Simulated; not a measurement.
TaSiNH$_{7}$ClOF$_{2}$: molecular dynamics (part 1 of 3)

TaSiNH$_{7}$ClOF$_{2}$, computed with RKS PBE/def2-SVP.

It belongs to a series of runs on one base structure; here: dynamics from the highest image of the converged band. Figures and captions count atoms from 1; the log counts them from 0 in places.

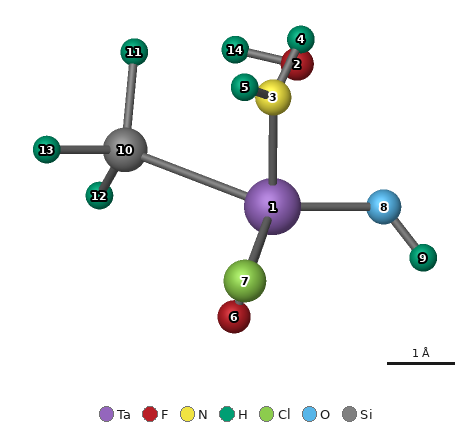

Figure 1. The starting structure (ball-and-stick view, seen at a tilt; atoms are numbered from 1 in the order of the input). Sticks mark near contacts.

**Input file**
```yaml
crystal:
  periodic: [false, false, false]
  atoms:
    - { symbol: Ta, position_ang: [-0.621263, 0.343225, 0.082013] }
    - { symbol: F, position_ang: [1.946534, -0.426829, -0.004165] }
    - { symbol: "N", position_ang: [0.255799, 0.720151, 1.844826] }
    - { symbol: H, position_ang: [1.123784, 0.242471, 2.123549] }
    - { symbol: H, position_ang: [0.001554, 1.415164, 2.554646] }
    - { symbol: F, position_ang: [-1.609308, 0.617058, -1.557939] }
    - { symbol: Cl, position_ang: [-2.517951, 1.324455, 1.055004] }
    - { symbol: O, position_ang: [-0.414154, -1.531166, -0.189753] }
    - { symbol: H, position_ang: [-1.136316, -2.134364, -0.44768] }
    - { symbol: Si, position_ang: [1.000945, 2.122492, -1.097131] }
    - { symbol: H, position_ang: [2.462403, 1.903843, -0.655013] }
    - { symbol: H, position_ang: [1.074614, 2.087269, -2.600887] }
    - { symbol: H, position_ang: [0.709245, 3.536534, -0.65723] }
    - { symbol: H, position_ang: [2.304213, 0.440596, -0.231639] }
basis:
  gaussian: { orbitals: def2-SVP }
hamiltonian:
  xc: pbe
md:
  timestep: 0.5
  n_steps: 200
  ensemble: nve
  temperature: 100.0
  initial_velocities: maxwell_boltzmann
  seed: 9982
```

Command:
```bash
dft run input.yaml --threads 4 --pin off --max-ram 5120MiB --backend cpu --events-out ev --progress --plain --runs-dir out
```

**Log**
```
Engine: dft, x86_64-unknown-linux-gnu
Functional definition: PBE
  parameter kappa = 0.804
  parameter beta = 0.06672455060314922
  exchange = pbe_x(kappa = kappa, mu = beta*pi^2/3)
  correlation = pbe_c(beta = beta)
1712 factors; their error is unknown
mean field evaluation 1: about -30994.8253 eV, gradient 9.4e1 eV
mean field evaluation 2: about -30796.6603 eV, gradient 2.9e2 eV
mean field evaluation 4: about -31009.0519 eV, gradient 3.3e1 eV
mean field evaluation 8: about -31011.5385 eV, gradient 7.5e-1 eV
mean field evaluation 16: about -31011.4349 eV, gradient 4.7e-3 eV
mean field -31011.43488072 eV, -1139.6492115610 hartree, gradient 6.8e-5 eV, S^2 0.000000; 0 other end points of the search recorded, 0 dependent functions left out
the calculation of the forces begins
reference -31011.43494723 eV, -1139.6492140051 hartree; 42, 42 occupied and 117, 117 virtual orbitals, 1712 factors
md step     0: t =     0.00 fs  T =   100.0 K  F+E_penalty+E_count = -31011.43488072 eV  E_kin = 0.155112 eV  conserved = -31011.27976872 eV  (34 SCF iters)
these checks for a lower state are left out or cut short: starts, cluster_reference, orbital_swaps, neighbouring_geometries, increment
1712 factors; their error is unknown
mean field -31011.43251178 eV, -1139.6491245041 hartree, gradient 1.7e-5 eV, S^2 0.000000; 0 other end points of the search recorded, 0 dependent functions left out
the calculation of the forces begins
reference -31011.43257831 eV, -1139.6491269488 hartree; 42, 42 occupied and 117, 117 virtual orbitals, 1712 factors
md step     1: t =     0.50 fs  T =    98.5 K  F+E_penalty+E_count = -31011.43251178 eV  E_kin = 0.152793 eV  conserved = -31011.27971859 eV  (34 SCF iters)
[... from here on the SCF iterations and repeated set-up lines of each step are left out, up to the last step ...]
md step     2: t =     1.00 fs  T =    94.5 K  F+E_penalty+E_count = -31011.42619551 eV  E_kin = 0.146612 eV  conserved = -31011.27958308 eV  (34 SCF iters)
md step     3: t =     1.50 fs  T =    89.4 K  F+E_penalty+E_count = -31011.41803574 eV  E_kin = 0.138619 eV  conserved = -31011.27941649 eV  (34 SCF iters)
md step     4: t =     2.00 fs  T =    84.7 K  F+E_penalty+E_count = -31011.41060335 eV  E_kin = 0.131310 eV  conserved = -31011.27929356 eV  (34 SCF iters)
md step     5: t =     2.50 fs  T =    81.6 K  F+E_penalty+E_count = -31011.40579236 eV  E_kin = 0.126522 eV  conserved = -31011.27927009 eV  (34 SCF iters)
md step     6: t =     3.00 fs  T =    80.3 K  F+E_penalty+E_count = -31011.40397146 eV  E_kin = 0.124620 eV  conserved = -31011.27935112 eV  (34 SCF iters)
md step     7: t =     3.50 fs  T =    80.2 K  F+E_penalty+E_count = -31011.40390287 eV  E_kin = 0.124413 eV  conserved = -31011.27948979 eV  (34 SCF iters)
md step     8: t =     4.00 fs  T =    79.8 K  F+E_penalty+E_count = -31011.40345528 eV  E_kin = 0.123840 eV  conserved = -31011.27961482 eV  (34 SCF iters)
md step     9: t =     4.50 fs  T =    78.0 K  F+E_penalty+E_count = -31011.40068710 eV  E_kin = 0.121017 eV  conserved = -31011.27967033 eV  (35 SCF iters)
md step    10: t =     5.00 fs  T =    74.2 K  F+E_penalty+E_count = -31011.39471789 eV  E_kin = 0.115080 eV  conserved = -31011.27963822 eV  (34 SCF iters)
md step    11: t =     5.50 fs  T =    68.7 K  F+E_penalty+E_count = -31011.38602461 eV  E_kin = 0.106486 eV  conserved = -31011.27953903 eV  (34 SCF iters)
md step    12: t =     6.00 fs  T =    62.4 K  F+E_penalty+E_count = -31011.37614030 eV  E_kin = 0.096724 eV  conserved = -31011.27941583 eV  (34 SCF iters)
md step    13: t =     6.50 fs  T =    56.5 K  F+E_penalty+E_count = -31011.36698828 eV  E_kin = 0.087674 eV  conserved = -31011.27931469 eV  (34 SCF iters)
md step    14: t =     7.00 fs  T =    52.1 K  F+E_penalty+E_count = -31011.36015647 eV  E_kin = 0.080887 eV  conserved = -31011.27926932 eV  (34 SCF iters)
md step    15: t =     7.50 fs  T =    49.7 K  F+E_penalty+E_count = -31011.35635972 eV  E_kin = 0.077066 eV  conserved = -31011.27929332 eV  (35 SCF iters)
md step    16: t =     8.00 fs  T =    48.9 K  F+E_penalty+E_count = -31011.35522939 eV  E_kin = 0.075853 eV  conserved = -31011.27937608 eV  (36 SCF iters)
md step    17: t =     8.50 fs  T =    49.0 K  F+E_penalty+E_count = -31011.35547534 eV  E_kin = 0.075988 eV  conserved = -31011.27948696 eV  (35 SCF iters)
md step    18: t =     9.00 fs  T =    48.9 K  F+E_penalty+E_count = -31011.35536695 eV  E_kin = 0.075782 eV  conserved = -31011.27958458 eV  (34 SCF iters)
md step    19: t =     9.50 fs  T =    47.6 K  F+E_penalty+E_count = -31011.35339605 eV  E_kin = 0.073768 eV  conserved = -31011.27962806 eV  (36 SCF iters)
md step    20: t =    10.00 fs  T =    44.7 K  F+E_penalty+E_count = -31011.34891605 eV  E_kin = 0.069323 eV  conserved = -31011.27959341 eV  (36 SCF iters)
md step    21: t =    10.50 fs  T =    40.6 K  F+E_penalty+E_count = -31011.34250428 eV  E_kin = 0.063017 eV  conserved = -31011.27948721 eV  (36 SCF iters)
md step    22: t =    11.00 fs  T =    36.4 K  F+E_penalty+E_count = -31011.33584308 eV  E_kin = 0.056494 eV  conserved = -31011.27934955 eV  (36 SCF iters)
md step    23: t =    11.50 fs  T =    33.4 K  F+E_penalty+E_count = -31011.33108467 eV  E_kin = 0.051844 eV  conserved = -31011.27924047 eV  (36 SCF iters)
md step    24: t =    12.00 fs  T =    32.7 K  F+E_penalty+E_count = -31011.32992329 eV  E_kin = 0.050712 eV  conserved = -31011.27921124 eV  (35 SCF iters)
md step    25: t =    12.50 fs  T =    34.5 K  F+E_penalty+E_count = -31011.33281083 eV  E_kin = 0.053534 eV  conserved = -31011.27927681 eV  (36 SCF iters)
md step    26: t =    13.00 fs  T =    38.2 K  F+E_penalty+E_count = -31011.33873327 eV  E_kin = 0.059327 eV  conserved = -31011.27940604 eV  (35 SCF iters)
md step    27: t =    13.50 fs  T =    42.6 K  F+E_penalty+E_count = -31011.34567942 eV  E_kin = 0.066139 eV  conserved = -31011.27954081 eV  (35 SCF iters)
md step    28: t =    14.00 fs  T =    46.4 K  F+E_penalty+E_count = -31011.35153370 eV  E_kin = 0.071907 eV  conserved = -31011.27962634 eV  (35 SCF iters)
md step    29: t =    14.50 fs  T =    48.5 K  F+E_penalty+E_count = -31011.35492461 eV  E_kin = 0.075288 eV  conserved = -31011.27963629 eV  (36 SCF iters)
md step    30: t =    15.00 fs  T =    49.0 K  F+E_penalty+E_count = -31011.35564743 eV  E_kin = 0.076069 eV  conserved = -31011.27957859 eV  (36 SCF iters)
md step    31: t =    15.50 fs  T =    48.4 K  F+E_penalty+E_count = -31011.35455907 eV  E_kin = 0.075075 eV  conserved = -31011.27948443 eV  (36 SCF iters)
md step    32: t =    16.00 fs  T =    47.5 K  F+E_penalty+E_count = -31011.35309751 eV  E_kin = 0.073705 eV  conserved = -31011.27939295 eV  (36 SCF iters)
md step    33: t =    16.50 fs  T =    47.3 K  F+E_penalty+E_count = -31011.35267774 eV  E_kin = 0.073342 eV  conserved = -31011.27933593 eV  (35 SCF iters)
md step    34: t =    17.00 fs  T =    48.3 K  F+E_penalty+E_count = -31011.35419421 eV  E_kin = 0.074866 eV  conserved = -31011.27932865 eV  (34 SCF iters)
md step    35: t =    17.50 fs  T =    50.5 K  F+E_penalty+E_count = -31011.35776541 eV  E_kin = 0.078396 eV  conserved = -31011.27936989 eV  (36 SCF iters)
md step    36: t =    18.00 fs  T =    53.7 K  F+E_penalty+E_count = -31011.36274851 eV  E_kin = 0.083304 eV  conserved = -31011.27944409 eV  (36 SCF iters)
md step    37: t =    18.50 fs  T =    57.0 K  F+E_penalty+E_count = -31011.36798563 eV  E_kin = 0.088459 eV  conserved = -31011.27952658 eV  (36 SCF iters)
md step    38: t =    19.00 fs  T =    59.7 K  F+E_penalty+E_count = -31011.37219747 eV  E_kin = 0.092608 eV  conserved = -31011.27958980 eV  (36 SCF iters)
md step    39: t =    19.50 fs  T =    61.1 K  F+E_penalty+E_count = -31011.37442047 eV  E_kin = 0.094810 eV  conserved = -31011.27961049 eV  (36 SCF iters)
md step    40: t =    20.00 fs  T =    61.1 K  F+E_penalty+E_count = -31011.37436902 eV  E_kin = 0.094791 eV  conserved = -31011.27957767 eV  (36 SCF iters)
md step    41: t =    20.50 fs  T =    60.0 K  F+E_penalty+E_count = -31011.37259183 eV  E_kin = 0.093091 eV  conserved = -31011.27950090 eV  (35 SCF iters)
md step    42: t =    21.00 fs  T =    58.6 K  F+E_penalty+E_count = -31011.37030648 eV  E_kin = 0.090895 eV  conserved = -31011.27941174 eV  (35 SCF iters)
md step    43: t =    21.50 fs  T =    57.7 K  F+E_penalty+E_count = -31011.36890065 eV  E_kin = 0.089547 eV  conserved = -31011.27935324 eV  (35 SCF iters)
md step    44: t =    22.00 fs  T =    58.0 K  F+E_penalty+E_count = -31011.36927541 eV  E_kin = 0.089918 eV  conserved = -31011.27935703 eV  (35 SCF iters)
md step    45: t =    22.50 fs  T =    59.3 K  F+E_penalty+E_count = -31011.37136798 eV  E_kin = 0.091944 eV  conserved = -31011.27942367 eV  (34 SCF iters)
md step    46: t =    23.00 fs  T =    61.0 K  F+E_penalty+E_count = -31011.37414616 eV  E_kin = 0.094624 eV  conserved = -31011.27952228 eV  (35 SCF iters)
md step    47: t =    23.50 fs  T =    62.2 K  F+E_penalty+E_count = -31011.37609074 eV  E_kin = 0.096486 eV  conserved = -31011.27960469 eV  (34 SCF iters)
md step    48: t =    24.00 fs  T =    62.1 K  F+E_penalty+E_count = -31011.37590653 eV  E_kin = 0.096270 eV  conserved = -31011.27963698 eV  (34 SCF iters)
md step    49: t =    24.50 fs  T =    60.3 K  F+E_penalty+E_count = -31011.37306656 eV  E_kin = 0.093458 eV  conserved = -31011.27960882 eV  (35 SCF iters)
md step    50: t =    25.00 fs  T =    57.0 K  F+E_penalty+E_count = -31011.36798138 eV  E_kin = 0.088447 eV  conserved = -31011.27953484 eV  (34 SCF iters)
md step    51: t =    25.50 fs  T =    53.1 K  F+E_penalty+E_count = -31011.36178850 eV  E_kin = 0.082346 eV  conserved = -31011.27944258 eV  (34 SCF iters)
md step    52: t =    26.00 fs  T =    49.4 K  F+E_penalty+E_count = -31011.35592826 eV  E_kin = 0.076568 eV  conserved = -31011.27936030 eV  (35 SCF iters)
md step    53: t =    26.50 fs  T =    46.7 K  F+E_penalty+E_count = -31011.35169318 eV  E_kin = 0.072383 eV  conserved = -31011.27931034 eV  (35 SCF iters)
md step    54: t =    27.00 fs  T =    45.5 K  F+E_penalty+E_count = -31011.34987329 eV  E_kin = 0.070569 eV  conserved = -31011.27930462 eV  (35 SCF iters)
md step    55: t =    27.50 fs  T =    45.9 K  F+E_penalty+E_count = -31011.35055688 eV  E_kin = 0.071212 eV  conserved = -31011.27934517 eV  (35 SCF iters)
md step    56: t =    28.00 fs  T =    47.5 K  F+E_penalty+E_count = -31011.35309880 eV  E_kin = 0.073676 eV  conserved = -31011.27942277 eV  (36 SCF iters)
md step    57: t =    28.50 fs  T =    49.5 K  F+E_penalty+E_count = -31011.35627438 eV  E_kin = 0.076758 eV  conserved = -31011.27951608 eV  (35 SCF iters)
md step    58: t =    29.00 fs  T =    51.0 K  F+E_penalty+E_count = -31011.35862981 eV  E_kin = 0.079037 eV  conserved = -31011.27959270 eV  (35 SCF iters)
md step    59: t =    29.50 fs  T =    51.2 K  F+E_penalty+E_count = -31011.35898958 eV  E_kin = 0.079370 eV  conserved = -31011.27961968 eV  (35 SCF iters)
md step    60: t =    30.00 fs  T =    49.9 K  F+E_penalty+E_count = -31011.35696034 eV  E_kin = 0.077380 eV  conserved = -31011.27957995 eV  (35 SCF iters)
md step    61: t =    30.50 fs  T =    47.5 K  F+E_penalty+E_count = -31011.35317799 eV  E_kin = 0.073691 eV  conserved = -31011.27948706 eV  (35 SCF iters)
md step    62: t =    31.00 fs  T =    44.9 K  F+E_penalty+E_count = -31011.34908478 eV  E_kin = 0.069701 eV  conserved = -31011.27938395 eV  (35 SCF iters)
md step    63: t =    31.50 fs  T =    43.2 K  F+E_penalty+E_count = -31011.34626339 eV  E_kin = 0.066940 eV  conserved = -31011.27932295 eV  (34 SCF iters)
md step    64: t =    32.00 fs  T =    42.8 K  F+E_penalty+E_count = -31011.34565023 eV  E_kin = 0.066316 eV  conserved = -31011.27933419 eV  (34 SCF iters)
md step    65: t =    32.50 fs  T =    43.6 K  F+E_penalty+E_count = -31011.34708172 eV  E_kin = 0.067674 eV  conserved = -31011.27940779 eV  (35 SCF iters)
md step    66: t =    33.00 fs  T =    45.1 K  F+E_penalty+E_count = -31011.34942976 eV  E_kin = 0.069926 eV  conserved = -31011.27950400 eV  (35 SCF iters)
md step    67: t =    33.50 fs  T =    46.2 K  F+E_penalty+E_count = -31011.35120339 eV  E_kin = 0.071626 eV  conserved = -31011.27957713 eV  (35 SCF iters)
md step    68: t =    34.00 fs  T =    46.2 K  F+E_penalty+E_count = -31011.35125130 eV  E_kin = 0.071653 eV  conserved = -31011.27959832 eV  (35 SCF iters)
md step    69: t =    34.50 fs  T =    44.9 K  F+E_penalty+E_count = -31011.34921970 eV  E_kin = 0.069656 eV  conserved = -31011.27956376 eV  (35 SCF iters)
md step    70: t =    35.00 fs  T =    42.6 K  F+E_penalty+E_count = -31011.34562902 eV  E_kin = 0.066139 eV  conserved = -31011.27948979 eV  (35 SCF iters)
md step    71: t =    35.50 fs  T =    40.1 K  F+E_penalty+E_count = -31011.34162878 eV  E_kin = 0.062225 eV  conserved = -31011.27940341 eV  (35 SCF iters)
md step    72: t =    36.00 fs  T =    38.2 K  F+E_penalty+E_count = -31011.33857230 eV  E_kin = 0.059238 eV  conserved = -31011.27933408 eV  (35 SCF iters)
md step    73: t =    36.50 fs  T =    37.5 K  F+E_penalty+E_count = -31011.33754655 eV  E_kin = 0.058239 eV  conserved = -31011.27930707 eV  (34 SCF iters)
md step    74: t =    37.00 fs  T =    38.4 K  F+E_penalty+E_count = -31011.33896936 eV  E_kin = 0.059632 eV  conserved = -31011.27933708 eV  (36 SCF iters)
md step    75: t =    37.50 fs  T =    40.6 K  F+E_penalty+E_count = -31011.34236215 eV  E_kin = 0.062941 eV  conserved = -31011.27942085 eV  (35 SCF iters)
md step    76: t =    38.00 fs  T =    43.1 K  F+E_penalty+E_count = -31011.34640718 eV  E_kin = 0.066873 eV  conserved = -31011.27953414 eV  (35 SCF iters)
md step    77: t =    38.50 fs  T =    44.9 K  F+E_penalty+E_count = -31011.34934373 eV  E_kin = 0.069709 eV  conserved = -31011.27963499 eV  (35 SCF iters)
md step    78: t =    39.00 fs  T =    45.1 K  F+E_penalty+E_count = -31011.34963398 eV  E_kin = 0.069957 eV  conserved = -31011.27967716 eV  (35 SCF iters)
md step    79: t =    39.50 fs  T =    43.2 K  F+E_penalty+E_count = -31011.34666683 eV  E_kin = 0.067033 eV  conserved = -31011.27963355 eV  (35 SCF iters)
md step    80: t =    40.00 fs  T =    39.7 K  F+E_penalty+E_count = -31011.34115619 eV  E_kin = 0.061641 eV  conserved = -31011.27951524 eV  (35 SCF iters)
md step    81: t =    40.50 fs  T =    35.8 K  F+E_penalty+E_count = -31011.33495879 eV  E_kin = 0.055587 eV  conserved = -31011.27937145 eV  (35 SCF iters)
md step    82: t =    41.00 fs  T =    32.9 K  F+E_penalty+E_count = -31011.33031003 eV  E_kin = 0.051042 eV  conserved = -31011.27926805 eV  (36 SCF iters)
md step    83: t =    41.50 fs  T =    32.0 K  F+E_penalty+E_count = -31011.32881758 eV  E_kin = 0.049566 eV  conserved = -31011.27925152 eV  (34 SCF iters)
md step    84: t =    42.00 fs  T =    33.2 K  F+E_penalty+E_count = -31011.33074774 eV  E_kin = 0.051423 eV  conserved = -31011.27932430 eV  (35 SCF iters)
md step    85: t =    42.50 fs  T =    35.8 K  F+E_penalty+E_count = -31011.33498190 eV  E_kin = 0.055536 eV  conserved = -31011.27944624 eV  (34 SCF iters)
md step    86: t =    43.00 fs  T =    38.7 K  F+E_penalty+E_count = -31011.33962110 eV  E_kin = 0.060061 eV  conserved = -31011.27956023 eV  (35 SCF iters)
md step    87: t =    43.50 fs  T =    40.8 K  F+E_penalty+E_count = -31011.34286461 eV  E_kin = 0.063244 eV  conserved = -31011.27962104 eV  (35 SCF iters)
md step    88: t =    44.00 fs  T =    41.3 K  F+E_penalty+E_count = -31011.34372455 eV  E_kin = 0.064113 eV  conserved = -31011.27961120 eV  (35 SCF iters)
```

Run time: the PBE/def2-SVP dynamics run behind this (14 atoms in its input) needed 3.5 min (wall time) on 4 threads of AMD EPYC 9R45 (Zen 5), with a peak memory of 0.27 GiB. The host was shared with other jobs. The program was a development build.
